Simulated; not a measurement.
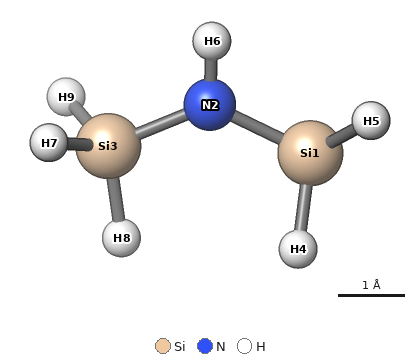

The input geometry (ball-and-stick view, seen at a tilt; atoms are numbered from 1 in the order of the input). Bond lengths as drawn: H–N 1.01 Å, H–Si 1.48 to 1.49 Å and N–Si 1.73 Å.

Geometry relaxation of Si₂NH₆

Si₂NH₆, multiplicity 2, SMILES [SiH2]N[SiH3], computed with HF/6-31G*, UHF.

The geometry comes from this level: PBE0-D4/def2-TZVP. Figures and captions count atoms from 1; the log counts them from 0 in places.

The program's output
```
The last accepted step is kept in runs//last_step.txt (removed where the run ends without a failure and the disk answers)
Functional definition: HF
  name "HF"
  exchange = exact_x
  correlation = 0
714 factors; integrals over basis functions are off by at most 7.7e-4 eV
mean field evaluation 1: about -17297.5223 eV, gradient 2.1e1 eV
mean field evaluation 2: about -17297.5868 eV, gradient 2.2e1 eV
mean field evaluation 4: about -17300.0154 eV, gradient 2.5e0 eV
mean field evaluation 8: about -17300.0804 eV, gradient 2.0e-1 eV
mean field -17300.08167069 eV, -635.7662749812 hartree, gradient 1.4e-5 eV, S^2 0.753960; 0 other end points of the search recorded, 0 dependent functions left out
the calculation of the forces begins
reference -17300.08167069 eV, -635.7662749812 hartree; 21, 20 occupied and 44, 45 virtual orbitals, 714 factors
relax step   1: F+E_penalty+E_count = -17300.08167069 eV  Δ(F+E_penalty+E_count) = +0.000e0 eV  max|allowed force component| = 4.176e-1 eV/Å  Δτ_max = 0.0000 Å  (40 SCF iters, accepted)
these checks for a lower state are left out or cut short: starts, cluster_reference, orbital_swaps, neighbouring_geometries, increment
714 factors; integrals over basis functions are off by at most 7.6e-4 eV
mean field evaluation 16: about -17299.9984 eV, gradient 1.1e0 eV
mean field -17300.09511708 eV, -635.7667691269 hartree, gradient 2.1e-5 eV, S^2 0.753870; 0 other end points of the search recorded, 0 dependent functions left out
the calculation of the forces begins
reference -17300.09511708 eV, -635.7667691269 hartree; 21, 20 occupied and 44, 45 virtual orbitals, 714 factors
relax step   2: F+E_penalty+E_count = -17300.09511708 eV  Δ(F+E_penalty+E_count) = -1.345e-2 eV  max|allowed force component| = 1.153e-1 eV/Å  Δτ_max = 0.0412 Å  (36 SCF iters, accepted)
these checks for a lower state are left out or cut short: starts, cluster_reference, orbital_swaps, neighbouring_geometries, increment
714 factors; integrals over basis functions are off by at most 7.5e-4 eV
mean field -17300.09660281 eV, -635.7668237265 hartree, gradient 1.4e-5 eV, S^2 0.753898; 0 other end points of the search recorded, 0 dependent functions left out
the calculation of the forces begins
reference -17300.09660281 eV, -635.7668237265 hartree; 21, 20 occupied and 44, 45 virtual orbitals, 714 factors
relax step   3: F+E_penalty+E_count = -17300.09660281 eV  Δ(F+E_penalty+E_count) = -1.486e-3 eV  max|allowed force component| = 2.885e-2 eV/Å  Δτ_max = 0.0104 Å  (28 SCF iters, accepted)
these checks for a lower state are left out or cut short: starts, cluster_reference, orbital_swaps, neighbouring_geometries, increment
714 factors; integrals over basis functions are off by at most 7.5e-4 eV
mean field evaluation 32: about -17300.0969 eV, gradient 2.3e-4 eV
mean field -17300.09690795 eV, -635.7668349403 hartree, gradient 1.3e-5 eV, S^2 0.753900; 0 other end points of the search recorded, 0 dependent functions left out
the calculation of the forces begins
reference -17300.09690795 eV, -635.7668349403 hartree; 21, 20 occupied and 44, 45 virtual orbitals, 714 factors
relax step   4: F+E_penalty+E_count = -17300.09690795 eV  Δ(F+E_penalty+E_count) = -3.051e-4 eV  max|allowed force component| = 3.420e-2 eV/Å  Δτ_max = 0.0049 Å  (28 SCF iters, accepted)
these checks for a lower state are left out or cut short: starts, cluster_reference, orbital_swaps, neighbouring_geometries, increment
714 factors; integrals over basis functions are off by at most 7.5e-4 eV
mean field -17300.09720478 eV, -635.7668458486 hartree, gradient 2.6e-5 eV, S^2 0.753887; 0 other end points of the search recorded, 0 dependent functions left out
the calculation of the forces begins
reference -17300.09720478 eV, -635.7668458486 hartree; 21, 20 occupied and 44, 45 virtual orbitals, 714 factors
relax step   5: F+E_penalty+E_count = -17300.09720478 eV  Δ(F+E_penalty+E_count) = -2.968e-4 eV  max|allowed force component| = 1.124e-2 eV/Å  Δτ_max = 0.0125 Å  (28 SCF iters, accepted)
these checks for a lower state are left out or cut short: starts, cluster_reference, orbital_swaps, neighbouring_geometries, increment
714 factors; integrals over basis functions are off by at most 7.5e-4 eV
mean field -17300.09677009 eV, -635.7668298740 hartree, gradient 2.4e-5 eV, S^2 0.753901; 0 other end points of the search recorded, 0 dependent functions left out
the calculation of the forces begins
reference -17300.09677009 eV, -635.7668298740 hartree; 21, 20 occupied and 44, 45 virtual orbitals, 714 factors
relax step   6: F+E_penalty+E_count = -17300.09677009 eV  Δ(F+E_penalty+E_count) = +4.347e-4 eV  max|allowed force component| = 5.566e-2 eV/Å  Δτ_max = 0.0144 Å  (28 SCF iters, rejected (line search))
these checks for a lower state are left out or cut short: starts, cluster_reference, orbital_swaps, neighbouring_geometries, increment
714 factors; integrals over basis functions are off by at most 7.5e-4 eV
mean field -17300.09723730 eV, -635.7668470438 hartree, gradient 1.8e-5 eV, S^2 0.753887; 0 other end points of the search recorded, 0 dependent functions left out
the calculation of the forces begins
reference -17300.09723730 eV, -635.7668470438 hartree; 21, 20 occupied and 44, 45 virtual orbitals, 714 factors
relax step   7: F+E_penalty+E_count = -17300.09723730 eV  Δ(F+E_penalty+E_count) = -3.252e-5 eV  max|allowed force component| = 8.853e-4 eV/Å  Δτ_max = 0.0041 Å  (27 SCF iters, accepted)
714 factors; integrals over basis functions are off by at most 7.5e-4 eV
mean field evaluation 64: about -17300.0972 eV, gradient 3.3e-2 eV
```

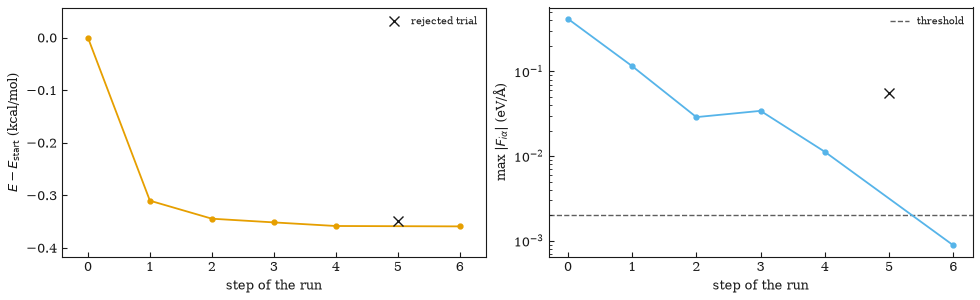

Progress of the relaxation, step by step (the first geometry is step 0 here and step 1 in the log).

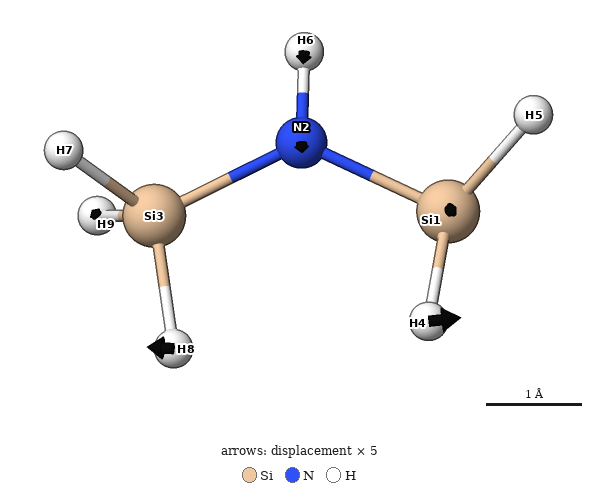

The starting structure with the displacements as black arrows, magnified 5 times (ball-and-stick view, seen at a tilt). The two geometries are laid on each other by the best rigid fit. Over 6 geometry steps the energy falls by 0.36 kcal/mol. Largest force component: 0.42 eV/Å at the start, 0.00089 eV/Å at the end. The line search rejected the trial step at point 5 (counted from 0) and went back. The largest move after the best rigid fit is that of H4, 0.070 Å. Largest moves by element: H 0.070 Å, Si 0.024 Å, N 0.023 Å. Distances before and after: Si1–H4 1.491 → 1.478 Å, Si3–H8 1.483 → 1.473 Å, N2–H6 1.011 → 1.002 Å, Si1–N2 1.730 → 1.736 Å. (Atoms are counted from 1 in the order of the input.)

```
mean field -17300.09723730 eV, -635.7668470438 hartree, gradient 1.8e-5 eV, S^2 0.753887; 1 other end points of the search recorded, 0 dependent functions left out
the calculation of the forces begins
reference -17300.09723730 eV, -635.7668470438 hartree; 21, 20 occupied and 44, 45 virtual orbitals, 714 factors
Total energy: -17300.09723730 eV, -635.7668470438 hartree
Atom 0 at    -1.201675     0.936093    -0.970276 Å, force    -0.000756     0.000196    -0.000801 eV/Å
Atom 1 at     0.177988     0.613740     0.032188 Å, force     0.000208     0.000032     0.000720 eV/Å
Atom 2 at     0.620597    -0.827224     0.890057 Å, force    -0.000285     0.000659     0.000569 eV/Å
Atom 3 at    -1.654076    -0.325909    -1.591813 Å, force     0.000092    -0.000007     0.000267 eV/Å
Atom 4 at    -0.834410     1.918094    -2.016679 Å, force     0.000272     0.000060    -0.000008 eV/Å
Atom 5 at     0.748687     1.416497     0.218973 Å, force    -0.000092    -0.000446    -0.000686 eV/Å
Atom 6 at     1.985564    -1.268854     0.538514 Å, force     0.000152     0.000104     0.000000 eV/Å
Atom 7 at    -0.343688    -1.879948     0.527858 Å, force     0.000142     0.000287    -0.000105 eV/Å
Atom 8 at     0.589413    -0.628788     2.354277 Å, force     0.000267    -0.000885     0.000045 eV/Å
Dipole moment:     0.099483     0.153768     0.073682 e Å
```

Trajectory as extended XYZ (Å, eV, eV/Å), 7 frames, from step=1 to step=7
```
9
Properties=species:S:1:pos:R:3:forces:R:3 step=1 energy=-17300.08167
Si   -1.2009    0.9253   -0.9484   -0.0126  -0.0362  -0.4176
N     0.1969    0.6258    0.0252    0.2536   0.3956   0.2022
Si    0.6117   -0.8205    0.8802    0.1291  -0.2049   0.0946
H    -1.6165   -0.3720   -1.5545    0.0017   0.2651   0.0638
H    -0.8429    1.9134   -2.0109   -0.1209  -0.1555   0.1537
H     0.7641    1.4393    0.2222   -0.2296  -0.3586  -0.0871
H     1.9826   -1.2765    0.5254   -0.2020   0.0321   0.0882
H    -0.3782   -1.8534    0.4885    0.1735   0.1196   0.1069
H     0.5716   -0.6277    2.3554    0.0072  -0.0572  -0.2048
9
Properties=species:S:1:pos:R:3:forces:R:3 step=2 energy=-17300.09512
Si   -1.1935    0.9283   -0.9678   -0.1153   0.0466  -0.0582
N     0.1865    0.6281    0.0383    0.0863   0.0312  -0.0169
Si    0.6185   -0.8212    0.8854    0.0250  -0.0852   0.0852
H    -1.6368   -0.3455   -1.5786    0.0388   0.0571   0.0096
H    -0.8540    1.9171   -2.0213    0.0240  -0.0587   0.0397
H     0.7606    1.4314    0.2199   -0.0576  -0.0697  -0.0076
H     1.9807   -1.2803    0.5386   -0.0301   0.0313  -0.0123
H    -0.3573   -1.8626    0.5151    0.0248   0.0259  -0.0051
H     0.5837   -0.6416    2.3536    0.0041   0.0215  -0.0344
9
Properties=species:S:1:pos:R:3:forces:R:3 step=3 energy=-17300.09660
Si   -1.1989    0.9314   -0.9645   -0.0091   0.0161  -0.0239
N     0.1870    0.6229    0.0335   -0.0177  -0.0288  -0.0033
Si    0.6189   -0.8234    0.8874    0.0152  -0.0150   0.0154
H    -1.6375   -0.3362   -1.5833   -0.0115  -0.0091   0.0038
H    -0.8494    1.9117   -2.0180    0.0120   0.0152   0.0060
H     0.7565    1.4259    0.2200    0.0062   0.0103   0.0037
H     1.9801   -1.2772    0.5387    0.0111   0.0075  -0.0067
H    -0.3528   -1.8656    0.5167   -0.0060  -0.0084  -0.0007
H     0.5846   -0.6357    2.3526   -0.0002   0.0123   0.0056
9
Properties=species:S:1:pos:R:3:forces:R:3 step=4 energy=-17300.09691
Si   -1.1997    0.9321   -0.9666    0.0081   0.0120   0.0056
N     0.1852    0.6201    0.0328   -0.0322  -0.0342  -0.0087
Si    0.6194   -0.8250    0.8884    0.0067   0.0100  -0.0024
H    -1.6416   -0.3343   -1.5851   -0.0092  -0.0090  -0.0041
H    -0.8455    1.9142   -2.0167    0.0085   0.0106  -0.0024
H     0.7544    1.4230    0.2199    0.0114   0.0169   0.0041
H     1.9816   -1.2749    0.5384    0.0091   0.0006  -0.0016
H    -0.3511   -1.8688    0.5190   -0.0030  -0.0107   0.0029
H     0.5857   -0.6328    2.3530    0.0006   0.0039   0.0067
9
Properties=species:S:1:pos:R:3:forces:R:3 step=5 energy=-17300.09720
Si   -1.2009    0.9356   -0.9698   -0.0093  -0.0067  -0.0016
N     0.1798    0.6145    0.0315    0.0112   0.0109   0.0067
Si    0.6209   -0.8266    0.8898   -0.0102  -0.0089  -0.0054
H    -1.6510   -0.3279   -1.5902   -0.0020   0.0034  -0.0009
H    -0.8382    1.9181   -2.0171    0.0059   0.0007   0.0005
H     0.7496    1.4176    0.2199   -0.0029  -0.0022  -0.0031
H     1.9850   -1.2712    0.5392    0.0032   0.0025  -0.0009
H    -0.3455   -1.8769    0.5257    0.0033  -0.0022   0.0037
H     0.5887   -0.6294    2.3541    0.0007   0.0024   0.0010
9
Properties=species:S:1:pos:R:3:forces:R:3 step=6 energy=-17300.09677 accepted=F
Si   -1.2040    0.9354   -0.9685    0.0399   0.0317  -0.0186
N     0.1773    0.6142    0.0320   -0.0557  -0.0492  -0.0027
Si    0.6184   -0.8281    0.8884    0.0530   0.0355   0.0304
H    -1.6587   -0.3243   -1.5929    0.0023  -0.0082   0.0060
H    -0.8248    1.9152   -2.0127   -0.0301   0.0073  -0.0082
H     0.7473    1.4175    0.2176    0.0103  -0.0026   0.0040
H     1.9852   -1.2640    0.5366   -0.0036  -0.0126   0.0003
H    -0.3416   -1.8856    0.5301   -0.0112   0.0108  -0.0124
H     0.5892   -0.6265    2.3524   -0.0049  -0.0127   0.0012
9
Properties=species:S:1:pos:R:3:forces:R:3 step=7 energy=-17300.09724
Si   -1.2017    0.9361   -0.9703   -0.0008   0.0002  -0.0008
N     0.1780    0.6137    0.0322    0.0002   0.0000   0.0007
Si    0.6206   -0.8272    0.8901   -0.0003   0.0007   0.0006
H    -1.6541   -0.3259   -1.5918    0.0001   0.0000   0.0003
H    -0.8344    1.9181   -2.0167    0.0003   0.0001   0.0000
H     0.7487    1.4165    0.2190   -0.0001  -0.0004  -0.0007
H     1.9856   -1.2689    0.5385    0.0002   0.0001   0.0000
H    -0.3437   -1.8799    0.5279    0.0001   0.0003  -0.0001
H     0.5894   -0.6288    2.3543    0.0003  -0.0009   0.0000
```

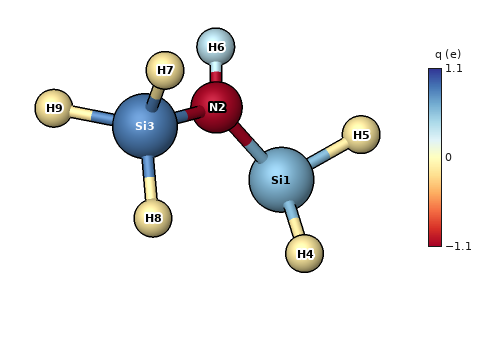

Mulliken charges, as the colour of each atom (ball-and-stick view, seen at a tilt; atoms are numbered from 1 in the order of the input). By element: Si +0.60 to +0.83, N −1.06 and H −0.16 to +0.38 e.

The run was set up as follows.

Input
```yaml
crystal:
  periodic: [false, false, false]
  atoms:
    - symbol: Si
      position_ang: [-1.200900, 0.925300, -0.948400]
    - symbol: "N"
      position_ang: [0.196900, 0.625800, 0.025200]
    - symbol: Si
      position_ang: [0.611700, -0.820500, 0.880200]
    - symbol: H
      position_ang: [-1.616500, -0.372000, -1.554500]
    - symbol: H
      position_ang: [-0.842900, 1.913400, -2.010900]
    - symbol: H
      position_ang: [0.764100, 1.439300, 0.222200]
    - symbol: H
      position_ang: [1.982600, -1.276500, 0.525400]
    - symbol: H
      position_ang: [-0.378200, -1.853400, 0.488500]
    - symbol: H
      position_ang: [0.571600, -0.627700, 2.355400]
basis:
  gaussian:
    orbitals: "6-31G*"
magnetization:
  spin_polarized: true
  initial_magnetization: 1
hamiltonian:
  xc: hf
relax:
  f_tol: 0.002
output:
  orbitals: {seedname: orbitals}
```

Launched with:
```bash
dft run molecule.yaml --threads 1 --pin off --max-ram 3480MiB --events-out events.jsonl --progress --plain --runs-dir runs
```

Summary

```csv
quantity,value
outcome,converged
total energy,−635.766847 hartree
basis functions,65
largest force,0.001 eV/Å
⟨S²⟩,0.754
SCF solution under orbital rotations,stable
HOMO (either spin),−8.23 eV
LUMO (either spin),1.89 eV
dipole moment,0.95 D
hardware,"1 thread of Arm Neoverse V1, 112 GiB of memory available, shared host"
wall time,11 s
peak memory,0.13 GiB
```
